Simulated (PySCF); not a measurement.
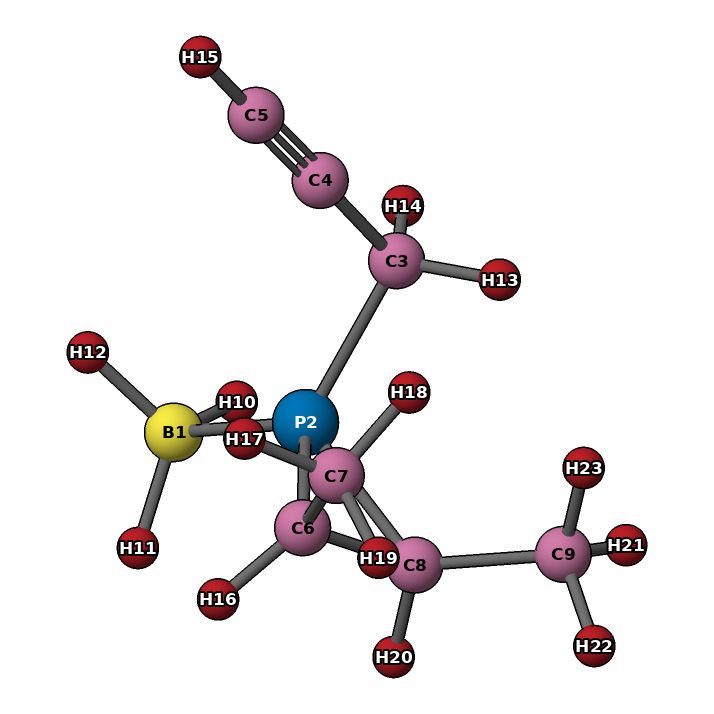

The questions are on Hirshfeld charges. The computed structure is the end point of a GFN2-xTB optimisation. No frequency run is at hand to confirm it as a minimum. Method: PBE0/pcSseg-1, gas phase (PySCF 2.14.0).

Give the Hirshfeld charges atom by atom.

```json
{"atom": "B1", "value (e)": "−0.15"}
{"atom": "P2", "value (e)": "0.34"}
{"atom": "C3", "value (e)": "−0.08"}
{"atom": "C4", "value (e)": "−0.04"}
{"atom": "C5", "value (e)": "−0.11"}
{"atom": "C6", "value (e)": "−0.05"}
{"atom": "C7", "value (e)": "−0.11"}
{"atom": "C8", "value (e)": "−0.06"}
{"atom": "C9", "value (e)": "−0.11"}
{"atom": "H10", "value (e)": "−0.09"}
{"atom": "H11", "value (e)": "−0.08"}
{"atom": "H12", "value (e)": "−0.08"}
{"atom": "H13", "value (e)": "0.06"}
{"atom": "H14", "value (e)": "0.07"}
{"atom": "H15", "value (e)": "0.10"}
{"atom": "H16", "value (e)": "0.06"}
{"atom": "H17", "value (e)": "0.05"}
{"atom": "H18", "value (e)": "0.04"}
{"atom": "H19", "value (e)": "0.05"}
{"atom": "H20", "value (e)": "0.06"}
{"atom": "H21", "value (e)": "0.05"}
{"atom": "H22", "value (e)": "0.05"}
{"atom": "H23", "value (e)": "0.04"}
```

The geometry is semi-empirical. Around B, P such bond lengths and angles can be off by a tenth of an ångström or more and by several degrees, and values that hang on the shape move with them.

The PBE0/pcSseg-1 NMR shielding run behind this (23 atoms in its input) needed 54 s of wall time on one thread of Arm Neoverse V2, with a peak memory of 1.1 GiB. The host was shared with other jobs, which can slow a run.
